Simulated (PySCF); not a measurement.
# C3H5N (propanenitrile) at 6 levels

Aim: a comparison of 6 runs (B3LYP/def2-SVPD, BHLYP/def2-SVPD, PBE/def2-SVPD, SVWN5/def2-SVPD, TPSS/def2-SVPD, revPBE/def2-SVPD) of C3H5N (propanenitrile). 

The calculation is run with PySCF 2.14.0.

**1. The structure to begin with**

C3H5N has 9 atoms, charge 0, and is taken as a singlet. SMILES: `CCC#N`. The coordinates come from a PBE0-D4/def2-TZVP relaxation.

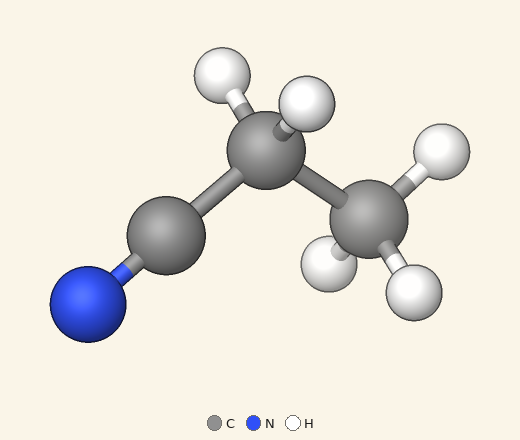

Viewed from a chosen angle; carbon grey, nitrogen blue, hydrogen white.

**2. The energy at B3LYP/def2-SVPD (run 1)**

Input file calc.py:

```python
from pyscf import gto, dft

mol = gto.M(
    atom='''
C     -0.768230     1.564618    -0.828021
C     -0.221344    -0.601727     0.994431
C      1.853349    -2.191194     0.141994
N      3.496825    -3.425544    -0.561230
H     -1.281008     0.848071    -2.690970
H     -2.331639     2.702554    -0.113818
H      0.880764     2.782244    -1.040521
H     -1.888252    -1.801003     1.228398
H      0.259497     0.121944     2.869719
''',
    max_memory=1860,
    charge=0,
    unit='bohr',
    spin=0,
    basis='def2-svpd',
    verbose=3,
)

mf = dft.RKS(mol, xc='b3lyp')
mf.grids.level = 5
mf.conv_tol = 1e-10
mf.kernel()
if not mf.converged:
    mf = mf.newton().run(mf.mo_coeff, mf.mo_occ)

etot = mf.e_tot
print('Final energy', etot)
```

Started as:

```sh
$ OMP_NUM_THREADS=1 python calc.py
```

The program printed:

```text
converged SCF energy = -171.949995556645
Final energy -171.94999555664515
```

Run time: 23 s. Hardware: 1 thread of Arm Neoverse V2, shared host; peak memory 0.66 GiB.

**3. A single-point energy at BHLYP/def2-SVPD (run 2)**

Input file input.xyz:

```xyz
9
C3H5N
C     -0.406530     0.827960    -0.438170
C     -0.117130    -0.318420     0.526230
C      0.980750    -1.159530     0.075140
N      1.850440    -1.812720    -0.296990
H     -0.677880     0.448780    -1.424000
H     -1.233850     1.430130    -0.060230
H      0.466080     1.472300    -0.550620
H     -0.999220    -0.953050     0.650040
H      0.137320     0.064530     1.518590
```

Input file input.py:

```python
from pyscf import gto, dft

system = gto.M(
    atom='input.xyz',
    max_memory=1860,
    verbose=3,
    basis='def2-svpd',
    spin=0,
)

ks = dft.RKS(system)
ks.xc = 'bhandhlyp'
ks.grids.level = 5
ks.conv_tol = 1e-10
ks.kernel()
if not ks.converged:
    ks = ks.newton().run(ks.mo_coeff, ks.mo_occ)

energy = ks.e_tot
print('E = %.10f Eh' % energy)
```

Started as:

```sh
$ OMP_NUM_THREADS=1 python input.py
```

The program printed:

```text
converged SCF energy = -171.836959996359
E = -171.8369599964 Eh
```

Wall time 23 s (1 thread of Arm Neoverse V2, shared host); peak memory 0.66 GiB.

Runs 3 to 5 aren't shown in full; the table further down has their settings and results.

**4. A single-point energy at revPBE/def2-SVPD (run 6)**

Input file job.py:

```python
from pyscf import gto, dft

mol = gto.M(
    atom='''
C     -0.406530     0.827960    -0.438170
C     -0.117130    -0.318420     0.526230
C      0.980750    -1.159530     0.075140
N      1.850440    -1.812720    -0.296990
H     -0.677880     0.448780    -1.424000
H     -1.233850     1.430130    -0.060230
H      0.466080     1.472300    -0.550620
H     -0.999220    -0.953050     0.650040
H      0.137320     0.064530     1.518590
''',
    charge=0,
    verbose=3,
    basis='def2-svpd',
    max_memory=1860,
)

ks = dft.RKS(mol)
ks.xc = 'revpbe'
ks.conv_tol = 1e-10
ks.grids.level = 5
ks.kernel()
if not ks.converged:
    ks = ks.newton().run(ks.mo_coeff, ks.mo_occ)

e_final = ks.e_tot
print('Final energy', e_final)
```

Started as:

```sh
$ OMP_NUM_THREADS=1 python job.py
```

The program printed:

```text
converged SCF energy = -171.899756895614
Final energy -171.89975689561416
```

It took 24 s on 1 thread of Arm Neoverse V2, shared host; peak memory 0.66 GiB.

**5. All runs side by side**

```tsv
run	level	energy (Eh)	dipole moment (D)	HOMO energy (eV)	LUMO energy (eV)	wall time
1	B3LYP/def2-SVPD	-171.949996	4.10	-9.14	-0.06	23 s
2	BHLYP/def2-SVPD	-171.836960	4.19	-10.63	0.78	23 s
3	PBE/def2-SVPD	-171.720731	4.04	-8.01	-0.56	24 s
4	SVWN5/def2-SVPD	-170.396504	4.16	-8.17	-0.71	17 s
5	TPSS/def2-SVPD	-171.977871	4.03	-8.06	-0.33	61 s
6	revPBE/def2-SVPD	-171.899757	4.01	-7.95	-0.51	24 s
```

**6. Results**

| quantity | value |
| --- | --- |
| run 6: total energy | -171.89976 Eh |
| run 6: dipole moment | 4.01 D |
| run 6: HOMO energy | -7.95 eV |
| run 6: LUMO energy | -0.51 eV |
| run 6: HOMO–LUMO gap | 7.44 eV |

What this shows: The dipole moment (its size) runs from 4.01 D (revPBE/def2-SVPD) to 4.19 D (BHLYP/def2-SVPD). The HOMO–LUMO gap runs from 7.44 eV (revPBE/def2-SVPD) to 11.40 eV (BHLYP/def2-SVPD). Totals of different functionals can't be ranked against each other. All runs together took 2.9 min, the longest 61 s.
